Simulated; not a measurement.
# Ta2Sn: candidate structures, part 3 of 3

Aim: relax 2 candidate structures of Ta2Sn by the same steps and rank them by energy.

DFT PBE, scalar-relativistic, plane waves, PAW.

## (9) Rough relaxation on the coarse mesh (candidate B)

Input file input.yaml:

```yaml
crystal:
  lattice:
    - [4.4776901583, 0.0, 0.0]
    - [-2.2388450792, 3.8777934274, 0.0]
    - [0.0, 0.0, 3.1494469576]
  atoms:
    - { symbol: Ta, position: [0.3333333333, 0.6666666667, 0.5] }
    - { symbol: Ta, position: [0.6666666667, 0.3333333333, 0.5] }
    - { symbol: Sn, position: [0.0, 0.0, 0.0] }
basis:
  ecutwfc: 420
kpoints:
  mp_grid: { grid: [6, 6, 6] }
hamiltonian:
  xc: pbe
scf:
  occupations: { method: gaussian, width: 0.1 }
  lower_state_search: "off"
output:
  forces: true
  stress: true
  eigenvalues: true
relax:
  adjacent_minimum: "off"
  f_tol: 0.04
  max_steps: 70
  cell: { stress_tol: 0.4 }
```

Command:

```console
$ dft run input.yaml --threads 1 --pin off --max-ram 2560MiB --backend cpu --events-out ev --progress --plain --runs-dir out
```

Output:

```text
Warning: RAYON_NUM_THREADS=1 ignored (pool sized by the plan → 1); use --threads N
[... 9 set-up lines as earlier in the session ...]
Crystal: 3 atoms, lattice volume = 54.686 Å³
Basis set: ecut = 420 eV, 1073 PW (Γ), exchange–correlation on 60×60×48 points (8 copies of the dense FFT grid, shifted against one another)
Bands: 24, of which v1, the nominal top of the filled ones, is band 20 counted from 1 (19 counted from 0)
Symmetry: 24 space group operations
Space group: P6/mmm (ITA 191), of the structure as read, at distance tolerance 3.8e-5 Å
k-points: 28 of 216
[... 8 set-up lines as earlier in the session ...]
SCF iter   1: F=—  HF=-25886.674749 eV  |F-HF|=—  |Δ(HF+E_count)|=         —  Δρ=5.48e-3  dr2=2.92e-2  ethr=1.77e-3  ⟨swp⟩=6.0  Hψ=3151  notcnv=0
preconditioner: auto → Kerker (q_TF=auto, 2.590 Å⁻¹)  [metal: Δε(μ)=0.044 eV  Ē_g=12.841 eV  σ=0.100 eV  W_gap=0.23  n_scr=20 (ndim 8)  ℏωp=24.6 eV  f_vac=0.000  D(μ)=3.29/eV (n_scr^D=32)]
SCF iter   2: F=—  HF=-25886.669850 eV  |F-HF|=—  |Δ(HF+E_count)|=   4.90e-3  Δρ=3.48e-3  dr2=1.25e-2  ethr=7.31e-5  ⟨swp⟩=1.1  Hψ=898  notcnv=0
SCF iter   3: F=—  HF=-25886.666138 eV  |F-HF|=—  |Δ(HF+E_count)|=   3.71e-3  Δρ=5.70e-4  dr2=1.75e-4  ethr=3.12e-5  ⟨swp⟩=2.0  Hψ=866  notcnv=0
SCF iter   4: F=—  HF=-25886.666092 eV  |F-HF|=—  |Δ(HF+E_count)|=   4.58e-5  Δρ=1.16e-4  dr2=8.12e-6  ethr=4.37e-7  ⟨swp⟩=2.2  Hψ=941  notcnv=0
SCF iter   5: F=—  HF=-25886.666090 eV  |F-HF|=—  |Δ(HF+E_count)|=   2.51e-6  Δρ=3.35e-5  dr2=3.36e-7  ethr=2.03e-8  ⟨swp⟩=2.0  Hψ=994  notcnv=0
SCF iter   6: F=-25886.666090 eV  HF=-25886.666090 eV  |F-HF|=8.22e-10  |Δ(HF+E_count)|=   5.65e-8  Δρ=6.46e-6  dr2=1.51e-8  ethr=2.50e-10  ⟨swp⟩=6.5  Hψ=2760  notcnv=0
SCF 1 converged in 6 iterations: F = -25886.666090 eV  dr2 = 1.51e-8
relax step   1: F+E_penalty+E_count = -25886.66608968 eV  Δ(F+E_penalty+E_count) = +0.000e0 eV  max|allowed force component| = 6.785e-17 eV/Å  Δτ_max = 0.0000 Å  P = +18.039 GPa  Ω = 54.686 Å³  (6 SCF iters, dr2 threshold 1.00e-7 eV, accepted)
Crystal: 3 atoms, lattice volume = 59.709 Å³
Basis set: ecut = 420 eV, 1181 PW (Γ), exchange–correlation on 60×60×48 points (8 copies of the dense FFT grid, shifted against one another)
[... 2 set-up lines as earlier in the session ...]
iter 1 solved again at ethr=3.50e-4 eV; its pass at ethr=3.10e-3 eV (dr2=1.40e-1 eV) is discarded
SCF iter   1: F=—  HF=-25887.308300 eV  |F-HF|=—  |Δ(HF+E_count)|=         —  Δρ=1.22e-2  dr2=1.40e-1  ethr=3.50e-4  ⟨swp⟩=1.0  Hψ=4428  notcnv=0
preconditioner: auto → Kerker (q_TF=auto, 2.552 Å⁻¹)  [metal: Δε(μ)=0.094 eV  Ē_g=12.731 eV  σ=0.100 eV  W_gap=0.49  n_scr=20 (ndim 8)  ℏωp=23.5 eV  f_vac=0.000  D(μ)=2.06/eV (n_scr^D=8)]
SCF iter   2: F=—  HF=-25887.279763 eV  |F-HF|=—  |Δ(HF+E_count)|=   2.85e-2  Δρ=7.41e-3  dr2=5.02e-2  ethr=3.49e-4  ⟨swp⟩=1.2  Hψ=686  notcnv=0
preconditioner: auto → Resta (q_TF=auto, 2.552 Å⁻¹)  ε∞=4.5  [insulator: Δε(μ)=0.105 eV  Ē_g=12.656 eV  σ=0.100 eV  W_gap=0.53  n_scr=20 (ndim 8)  ℏωp=23.5 eV  f_vac=0.000  D(μ)=2.08/eV (n_scr^D=8)  ε∞_Penn≈4.5]
SCF iter   3: F=—  HF=-25887.262773 eV  |F-HF|=—  |Δ(HF+E_count)|=   1.70e-2  Δρ=9.93e-4  dr2=5.81e-4  ethr=1.25e-4  ⟨swp⟩=2.0  Hψ=874  notcnv=0
SCF iter   4: F=—  HF=-25887.262704 eV  |F-HF|=—  |Δ(HF+E_count)|=   6.86e-5  Δρ=2.93e-4  dr2=3.13e-5  ethr=1.45e-6  ⟨swp⟩=2.4  Hψ=1221  notcnv=0
SCF iter   5: F=—  HF=-25887.262692 eV  |F-HF|=—  |Δ(HF+E_count)|=   1.21e-5  Δρ=5.06e-5  dr2=1.05e-6  ethr=7.83e-8  ⟨swp⟩=2.3  Hψ=1076  notcnv=0
SCF iter   6: F=-25887.262692 eV  HF=-25887.262692 eV  |F-HF|=4.73e-9  |Δ(HF+E_count)|=   1.31e-7  Δρ=6.87e-6  dr2=1.33e-8  ethr=7.50e-10  ⟨swp⟩=6.6  Hψ=2935  notcnv=0
SCF 2 converged in 6 iterations: F = -25887.262692 eV  dr2 = 1.33e-8
relax step   2: F+E_penalty+E_count = -25887.26269238 eV  Δ(F+E_penalty+E_count) = -5.966e-1 eV  max|allowed force component| = 1.665e-16 eV/Å  Δτ_max = 0.0000 Å  P = +0.297 GPa  Ω = 59.709 Å³  energy of the carried Pulay correction = -2.353e-3 eV  (6 SCF iters, dr2 threshold 3.00e-7 eV, accepted)
Crystal: 3 atoms, lattice volume = 59.231 Å³
Basis set: ecut = 420 eV, 1137 PW (Γ), exchange–correlation on 60×60×48 points (8 copies of the dense FFT grid, shifted against one another)
iter 1 solved again at ethr=8.65e-5 eV; its pass at ethr=3.10e-3 eV (dr2=3.46e-2 eV) is discarded
SCF iter   1: F=—  HF=-25887.566353 eV  |F-HF|=—  |Δ(HF+E_count)|=         —  Δρ=6.87e-3  dr2=3.49e-2  ethr=8.65e-5  ⟨swp⟩=1.0  Hψ=4429  notcnv=0
preconditioner: auto → none  [insulator: Δε(μ)=0.120 eV  Ē_g=12.663 eV  σ=0.100 eV  W_gap=0.60  n_scr=8 (ndim 8)  ℏωp=23.6 eV  f_vac=0.000  D(μ)=1.46/eV (n_scr^D=6)  ε∞_Penn≈4.5]
SCF iter   2: F=—  HF=-25887.554653 eV  |F-HF|=—  |Δ(HF+E_count)|=   1.17e-2  Δρ=2.51e-3  dr2=2.41e-3  ethr=8.65e-5  ⟨swp⟩=2.0  Hψ=847  notcnv=0
SCF iter   3: F=—  HF=-25887.554432 eV  |F-HF|=—  |Δ(HF+E_count)|=   2.21e-4  Δρ=7.86e-4  dr2=1.73e-4  ethr=6.03e-6  ⟨swp⟩=2.1  Hψ=891  notcnv=0
SCF iter   4: F=—  HF=-25887.554469 eV  |F-HF|=—  |Δ(HF+E_count)|=   3.73e-5  Δρ=2.54e-4  dr2=2.18e-5  ethr=4.34e-7  ⟨swp⟩=2.0  Hψ=1019  notcnv=0
iter 5 did not close the SCF: its close was put off for the readings that it lacked (scf_convergence_deferred on its scf_iter line)
SCF iter   5: F=-25887.554472 eV  HF=-25887.554472 eV  |F-HF|=1.11e-7  |Δ(HF+E_count)|=   3.45e-6  Δρ=2.94e-5  dr2=1.89e-7  ethr=5.46e-8  ⟨swp⟩=2.5  Hψ=1042  notcnv=0
SCF iter   6: F=-25887.554473 eV  HF=-25887.554473 eV  |F-HF|=8.15e-10  |Δ(HF+E_count)|=   1.42e-7  Δρ=5.13e-6  dr2=5.04e-9  ethr=4.73e-10  ⟨swp⟩=2.6  Hψ=2608  notcnv=0
the search or the solves at the SCF's close seem to have found levels that the self-consistency loop had missed (the run counts 1). By its estimate they hold under 1e-12 electrons; where the run keeps them, the occupations were computed again with them
SCF 3 converged in 6 iterations: F = -25887.554473 eV  dr2 = 5.04e-9
relax step   3: F+E_penalty+E_count = -25887.55447253 eV  Δ(F+E_penalty+E_count) = -2.918e-1 eV  max|allowed force component| = 3.701e-17 eV/Å  Δτ_max = 0.0000 Å  P = -0.199 GPa  Ω = 59.231 Å³  energy of the carried Pulay correction = -2.098e-3 eV  (6 SCF iters, dr2 threshold 3.00e-7 eV, accepted)
[... 13 lines left out ...]
relax step   4: F+E_penalty+E_count = -25887.58841351 eV  Δ(F+E_penalty+E_count) = -3.394e-2 eV  max|allowed force component| = 5.243e-17 eV/Å  Δτ_max = 0.0000 Å  P = +1.225 GPa  Ω = 58.527 Å³  energy of the carried Pulay correction = -1.748e-3 eV  (6 SCF iters, dr2 threshold 3.00e-7 eV, accepted)
[... 11 lines left out ...]
relax step   5: F+E_penalty+E_count = -25887.59671226 eV  Δ(F+E_penalty+E_count) = -8.299e-3 eV  max|allowed force component| = 4.318e-17 eV/Å  Δτ_max = 0.0000 Å  P = +0.070 GPa  Ω = 58.991 Å³  energy of the carried Pulay correction = -1.970e-3 eV  (6 SCF iters, dr2 threshold 3.00e-7 eV, accepted)
[... 13 lines left out ...]
relax step   6: F+E_penalty+E_count = -25887.60096658 eV  Δ(F+E_penalty+E_count) = -4.254e-3 eV  max|allowed force component| = 4.934e-17 eV/Å  Δτ_max = 0.0000 Å  P = +0.086 GPa  Ω = 58.991 Å³  stress off target by 4.13e-1 GPa  SCF on the basis re-selected at this cell (its energy is not comparable with the rows above)  (6 SCF iters)
[... 14 lines left out ...]
relax step   7: F+E_penalty+E_count = -25887.60123384 eV  Δ(F+E_penalty+E_count) = -2.673e-4 eV  max|allowed force component| = 4.934e-17 eV/Å  Δτ_max = 0.0000 Å  P = +0.008 GPa  Ω = 59.016 Å³  energy of the carried Pulay correction = -7.659e-6 eV  (6 SCF iters, dr2 threshold 3.00e-7 eV, accepted)
iter 1 solved again at ethr=5.32e-9 eV; its pass at ethr=3.10e-3 eV (dr2=2.13e-6 eV) is discarded
SCF iter   1: F=—  HF=-25887.601210 eV  |F-HF|=—  |Δ(HF+E_count)|=         —  Δρ=4.10e-6  dr2=1.07e-9  ethr=5.32e-9  ⟨swp⟩=4.4  Hψ=5373  notcnv=0
preconditioner: auto → none  [metal: Δε(μ)=0.030 eV  Ē_g=12.776 eV  σ=0.100 eV  W_gap=0.17  n_scr=8 (ndim 8)  ℏωp=23.7 eV  f_vac=0.000  D(μ)=2.13/eV (n_scr^D=8)]
iter 2 did not close the SCF: its close was put off for the readings that it lacked (scf_convergence_deferred on its scf_iter line)
SCF iter   2: F=-25887.601229 eV  HF=-25887.601229 eV  |F-HF|=9.86e-10  |Δ(HF+E_count)|=   1.86e-5  Δρ=2.02e-6  dr2=2.44e-10  ethr=2.67e-12  ⟨swp⟩=2.8  Hψ=1291  notcnv=0
iter 3 did not close the SCF: its close was put off for the readings that it lacked (scf_convergence_deferred on its scf_iter line)
SCF iter   3: F=-25887.601229 eV  HF=-25887.601229 eV  |F-HF|=3.64e-12  |Δ(HF+E_count)|=   1.02e-9  Δρ=2.30e-7  dr2=1.33e-11  ethr=1.00e-12  ⟨swp⟩=2.0  Hψ=1133  notcnv=0
iter 4 did not close the SCF: its close was put off for the readings that it lacked (scf_convergence_deferred on its scf_iter line)
SCF iter   4: F=-25887.601229 eV  HF=-25887.601229 eV  |F-HF|=1.46e-11  |Δ(HF+E_count)|=  1.09e-11  Δρ=5.64e-8  dr2=5.85e-13  ethr=1.00e-12  ⟨swp⟩=1.0  Hψ=672  notcnv=0
iter 5 did not close the SCF: its close was put off for the readings that it lacked (scf_convergence_deferred on its scf_iter line)
SCF iter   5: F=-25887.601229 eV  HF=-25887.601229 eV  |F-HF|=7.28e-12  |Δ(HF+E_count)|=    0.00e0  Δρ=1.83e-8  dr2=1.30e-13  ethr=1.00e-12  ⟨swp⟩=1.0  Hψ=672  notcnv=0
SCF iter   6: F=-25887.601229 eV  HF=-25887.601229 eV  |F-HF|=7.28e-12  |Δ(HF+E_count)|=  1.09e-11  Δρ=5.14e-9  dr2=7.70e-15  ethr=1.00e-12  ⟨swp⟩=1.0  Hψ=1456  notcnv=0
SCF 8 converged in 6 iterations: F = -25887.601229 eV  dr2 = 7.70e-15
relax step   8: F+E_penalty+E_count = -25887.60122852 eV  Δ(F+E_penalty+E_count) = +5.314e-6 eV  max|allowed force component| = 7.401e-17 eV/Å  Δτ_max = 0.0000 Å  P = +0.008 GPa  Ω = 59.016 Å³  stress off target by 2.68e-2 GPa  SCF on the basis re-selected at this cell (its energy is not comparable with the rows above)  (6 SCF iters)
basis re-selected at this cell: Δ(F+E_penalty+E_count) = +5.314e-6 eV, ΔP = -0.000 GPa vs the last step (what re-selecting the basis moved, of the pressure what is left beyond the Pulay correction that the steps carried, after the strain that the cell walked since its last selection, with what the two solves' SCF thresholds leave and, on support functions, any second-order correction that the steps lacked; it is no measure of the basis error at this ecutwfc). This SCF's stress stands 2.68e-2 GPa from its target on what of the cell is left free (relax.cell.stress_tol is 4.00e-1 GPa) and its largest allowed force component is 7.40e-17 eV/Å (relax.f_tol is 4.00e-2 eV/Å): within both
SCF converged after 6 iterations
Free energy (F): -25887.601229 eV
Harris-Foulkes:  -25887.601229 eV  (|F-HF|=7.28e-12)
Internal energy: -25887.590555 eV  (E = F + TS)
E sigma→0 (E₀):  -25887.595892 eV
Entropy (-TS):   -0.010673 eV (-3.558 meV/atom)
Fermi energy:    17.546902 eV
--- Per-component energies (eV) ---
  E_band       = -260.334420
  E_kinetic    = 920.415926
  E_local      = -1809.738869  (includes V_loc(G=0)·N_el)
  E_nonlocal   = -0.614711
  E_hartree    = 860.451055
  E_xc         = -818.355618
  E_vxc        = -503.222011  (∫ρ·V_xc dr)
  E_paw        = -20934.048578  (= ΣΔE_a)
  E_vpaw       = -588.077170  (= ΣTr[D̂ρ^β])
  E_aug_tail   = 0.000305  (compensation charges beyond the density's cutoff)
  E_ewald      = -4105.700065
  E_smearing   = -0.010673  (= −TS)
  E_closure    = 0.000000  (closes the sum)
  Σ components = -25887.601229   (vs F -25887.601229, Δ=0.00e0)
--- Forces (eV/Å), atoms counted from 1 ---
  atom   1  Ta     0.00000000    -0.00000000    -0.00000000
  atom   2  Ta    -0.00000000     0.00000000     0.00000000
  atom   3  Sn    -0.00000000     0.00000000     0.00000000
  max |Σ_I F_I| component: 4.21e-30 eV/Å
--- Stress (GPa, compression-positive) ---
        0.025835      -0.000000       0.000000
       -0.000000       0.025835      -0.000000
        0.000000      -0.000000      -0.026797
  P = ⅓ Tr σ = 0.0083 GPa (0.083 kbar)
--- Band table (eV; the first three rows and the last of 28) ---
  k-point 0: bands = ["-50.5492", "-50.4504", "-17.3854", "-17.3854", "-16.7878", "-16.7435", "-16.7435", "-16.6523", "-4.9836", "-4.5925", "-4.5925", "-4.5525", "-4.5525", "6.0423", "13.1347", "13.1347", "13.8885", "15.1806", "16.5862", "16.5862", "17.0770", "19.2962", "19.2962", "21.3632"]
  k-point 1: bands = ["-50.5382", "-50.4398", "-17.3626", "-17.3626", "-16.9799", "-16.8282", "-16.7263", "-16.7263", "-4.8469", "-4.6066", "-4.6066", "-4.5890", "-4.5890", "6.6232", "13.5441", "13.5441", "14.7866", "16.1709", "16.1709", "16.4751", "16.9694", "18.2419", "18.2419", "20.0207"]
  k-point 2: bands = ["-50.5160", "-50.4185", "-17.3481", "-17.3166", "-17.3166", "-17.1672", "-16.6918", "-16.6918", "-4.7126", "-4.7126", "-4.5819", "-4.5819", "-4.5698", "8.3012", "14.1474", "14.6074", "14.6074", "14.9981", "14.9981", "17.9841", "17.9841", "18.0934", "18.0934", "18.1220"]
  k-point 27: bands = ["-50.4566", "-50.4566", "-17.4280", "-17.4280", "-17.3733", "-16.9882", "-16.9882", "-16.5879", "-4.7651", "-4.7651", "-4.5700", "-4.5700", "-4.4314", "10.4313", "12.2058", "13.6899", "13.6899", "15.7289", "15.7289", "17.2025", "17.2785", "18.8864", "18.8864", "18.9431"]
--- Relaxed structure (6 steps of the walk, 6 accepted, 2 SCFs on fresh bases) ---
  F+E_penalty+E_count = -25887.60122852 eV   max|allowed force component| = 7.401e-17 eV/Å   (the final SCF, on the basis selected at the relaxed cell)
  cell:  # Å, volume = 59.0165 Å³
    - [4.851277042480225, 3.127604586985778e-11, 0.0]
    - [-2.4256385212671985, 4.201329159568476, 0.0]
    - [0.0, 0.0, 2.8955461823859183]
  atoms:
    - { symbol: Ta, position: [0.3333333333333333, 0.6666666666666665, 0.49999999999999994] }
    - { symbol: Ta, position: [0.6666666666666665, 0.33333333333333326, 0.49999999999999994] }
    - { symbol: Sn, position: [5.360003164159222e-36, 5.061409003033526e-35, 0.0] }
```

Wall time 13 s (1 thread of INTEL XEON PLATINUM 8581C at 2.10GHz (Emerald Rapids), shared host); peak memory 0.43 GiB.

Relaxation path:

| step | E - E(step 1) (eV/cell) | largest force component (eV/Å) | pressure (GPa) | volume (Å³) |
| --- | --- | --- | --- | --- |
| 1 | 0.0000 | 0.0000 | 18.04 | 54.69 |
| 2 | -0.5966 | 0.0000 | 0.30 | 59.71 |
| 3 | -0.8884 | 0.0000 | -0.20 | 59.23 |
| 4 | -0.9223 | 0.0000 | 1.22 | 58.53 |
| 5 | -0.9306 | 0.0000 | 0.07 | 58.99 |
| 6 | -0.9349 | 0.0000 | 0.09 | 58.99 |
| 7 | -0.9351 | 0.0000 | 0.01 | 59.02 |
| 8 | -0.9351 | 0.0000 | 0.01 | 59.02 |

Step 1 is the start. Steps 6, 8 each repeat the geometry before them on a plane-wave basis chosen anew, so the energy can jump there without any move.

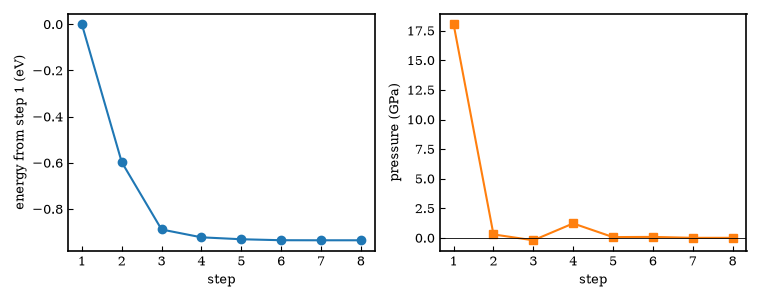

Energy and pressure along the relaxation.

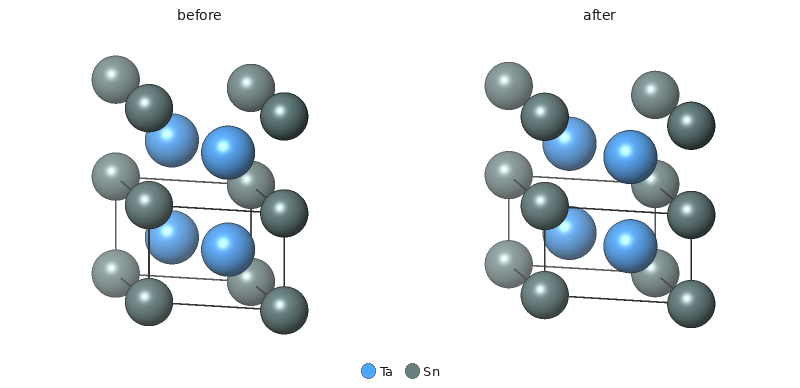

The structure before (left) and after (right) the relaxation, drawn at the same scale.

|  | before | after | change |
| --- | --- | --- | --- |
| a (Å) | 4.478 | 4.851 | +8.3 % |
| b (Å) | 4.478 | 4.851 | +8.3 % |
| c (Å) | 3.149 | 2.896 | -8.1 % |
| volume (Å³/atom) | 18.23 | 19.67 | +7.9 % |
| shortest distance (Å) | 2.585 | 2.801 | +8.3 % |
| space group (0.01 Å) | P6/mmm | P6/mmm | same |

Forces and stress were held to the start's 24 operations: a distortion of lower symmetry was not tested.

## (10) Relaxing cell and atoms (candidate B)

Input file input.yaml:

```yaml
crystal:
  lattice:
    - [4.8512770425, 0.0, 0.0]
    - [-2.4256385212, 4.2013291596, 0.0]
    - [0.0, 0.0, 2.8955461824]
  atoms:
    - { symbol: Ta, position: [0.3333333333, 0.6666666667, 0.5] }
    - { symbol: Ta, position: [0.6666666667, 0.3333333333, 0.5] }
    - { symbol: Sn, position: [0.0, 0.0, 0.0] }
basis:
  ecutwfc: 420
kpoints:
  mp_grid: { grid: [12, 12, 16] }
hamiltonian:
  xc: pbe
scf:
  occupations: { method: gaussian, width: 0.1 }
output:
  forces: true
  stress: true
  eigenvalues: true
relax:
  adjacent_minimum: "off"
  f_tol: 0.01
  max_steps: 80
  cell: { stress_tol: 0.05 }
```

Command:

```console
$ dft run input.yaml --threads 1 --pin off --max-ram 2560MiB --backend cpu --events-out ev --progress --plain --runs-dir out
```

Output, shortened:

```text
Warning: RAYON_NUM_THREADS=1 ignored (pool sized by the plan → 1); use --threads N
[...]
[... 4 set-up lines as earlier in the session ...]
[...]
Crystal: 3 atoms, lattice volume = 59.016 Å³
[...]
  cell:  # Å, volume = 59.0293 Å³
    - [4.844491927800191, -2.882707318268758e-11, 1.5998559329722807e-34]
    - [-2.42224596387513, 4.195453077918026, -4.5354899639006823e-35]
    - [1.1936178604449005e-34, 2.3872357208898013e-35, 2.904291626081647]
  atoms:
    - { symbol: Ta, position: [0.33333333333333337, 0.6666666666666667, 0.5] }
    - { symbol: Ta, position: [0.6666666666666667, 0.3333333333333333, 0.5] }
    - { symbol: Sn, position: [9.504490035834398e-36, 1.018688171835625e-35, 1.4549834428318867e-35] }
```

It took 36 s on 1 thread of INTEL XEON PLATINUM 8581C at 2.10GHz (Emerald Rapids), shared host; peak memory 0.56 GiB.

Relaxation path:

| step | E - E(step 1) (eV/cell) | largest force component (eV/Å) | pressure (GPa) | volume (Å³) |
| --- | --- | --- | --- | --- |
| 1 | 0.0000 | 0.0000 | 0.06 | 59.02 |
| 2 | 0.0010 | 0.0000 | -0.20 | 59.11 |
| 3 | -0.0006 | 0.0000 | 0.01 | 59.03 |
| 4 | -0.0006 | 0.0000 | 0.01 | 59.03 |

Step 1 is the start. Step 4 repeats the geometry before it on a plane-wave basis chosen anew for that cell, so its energy need not be comparable with the rows above. Step 2 was tried and not accepted.

|  | before | after | change |
| --- | --- | --- | --- |
| a (Å) | 4.851 | 4.844 | -0.1 % |
| b (Å) | 4.851 | 4.844 | -0.1 % |
| c (Å) | 2.896 | 2.904 | +0.3 % |
| volume (Å³/atom) | 19.67 | 19.68 | 0.0 % |
| shortest distance (Å) | 2.801 | 2.797 | -0.1 % |
| space group (0.01 Å) | P6/mmm | P6/mmm | same |

Forces and stress were held to the start's 24 operations: a distortion of lower symmetry was not tested.

## (11) Variant: hubbard.sites [{species: Ta, l: d, u_eff: 1.0}], hubbard.double_counting fll

Input file input.yaml:

```yaml
crystal:
  lattice:
    - [4.8444919278, 0.0, 0.0]
    - [-2.4222459639, 4.1954530779, 0.0]
    - [0.0, 0.0, 2.9042916261]
  atoms:
    - { symbol: Ta, position: [0.3333333333, 0.6666666667, 0.5] }
    - { symbol: Ta, position: [0.6666666667, 0.3333333333, 0.5] }
    - { symbol: Sn, position: [0.0, 0.0, 0.0] }
basis:
  ecutwfc: 420
kpoints:
  mp_grid: { grid: [12, 12, 16] }
hamiltonian:
  xc: pbe
  hubbard: { sites: [{ species: Ta, l: d, u_eff: 1.0 }], double_counting: fll }
scf:
  occupations: { method: gaussian, width: 0.1 }
output:
  forces: true
  eigenvalues: true
  stress: true
```

Command:

```console
$ dft run input.yaml --threads 1 --pin off --max-ram 2560MiB --backend cpu --events-out ev --progress --plain --runs-dir out
```

Output, shortened:

```text
Warning: RAYON_NUM_THREADS=1 ignored (pool sized by the plan → 1); use --threads N
Ta: projections on atomic orbitals take those of the free atom [Kr 4d10 4f14] 5s2 5p6 5d3 6s2, of charge +0.00 (hamiltonian.pseudopotentials.projection_atoms); the dataset's partial waves leave at most 6.0e-5 of an orbital's norm unspanned inside its sphere
[...]
--- Forces (eV/Å), atoms counted from 1 ---
  atom   1  Ta     0.00000000     0.00000000     0.00000000
  atom   2  Ta     0.00000000    -0.00000000     0.00000000
  atom   3  Sn     0.00000000     0.00000000     0.00000000
[...]
--- Stress (GPa, compression-positive) ---
        0.759965      -0.000000       0.000000
       -0.000000       0.759965       0.000000
        0.000000       0.000000       1.067622
  P = ⅓ Tr σ = 0.8625 GPa (8.625 kbar)
--- Band table (eV; the first three rows and the last of 171) ---
[... band rows left out ...]
[...]
Occupation matrices written to <dir>
```

Wall time 14 s (1 thread of INTEL XEON PLATINUM 8581C at 2.10GHz (Emerald Rapids), shared host); peak memory 0.71 GiB.

```tsv
run	ending	energy change	pressure (GPa)	gap (eV)	force (eV/Å)	cycles	time
step 10	converged	0	0.0	0.00	0.00	-	36 s
variant	converged	+772.1 meV/atom (U changed: no physical gain or loss)	0.9	0.00	0.00	8	14 s
```

Changing the Hubbard U moves the energy by +772.1 meV/atom, and the pressure goes from 0.0 to 0.9 GPa. The U term adds an energy of its own, so the shift says nothing about which run is better.

## (12) Ranking

What follows sums up all 3 parts.

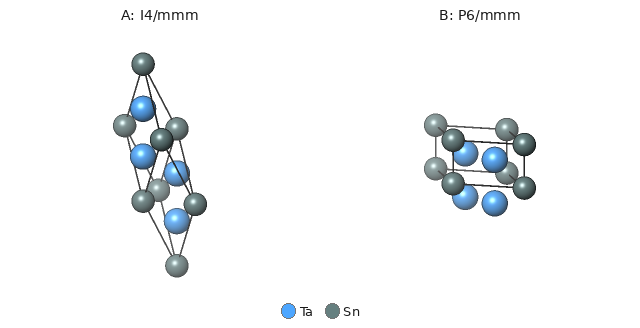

The relaxed structures, one cell each, at one scale.

Formation energies count from the elements, computed with the same settings in runs not shown here.

| candidate | start | space group at the end | atoms | volume (Å³/atom) | energy above the lowest (meV/atom) | gap on the mesh (eV) | formation energy (eV/atom) |
| --- | --- | --- | --- | --- | --- | --- | --- |
| A | MoSi2 (C11b) type (I4/mmm, No. 139) | I4/mmm | 3 | 19.29 | 0.0 | 0.00 | -0.004 |
| B | TbCd2 type (P6/mmm, No. 191) | P6/mmm | 3 | 19.68 | 404.8 | 0.00 | +0.401 |

What this shows: A (I4/mmm) is lowest, 405 meV/atom under B. The ranking holds among these candidates alone. Its formation energy is near zero. Spin-orbit coupling is left out for Ta.
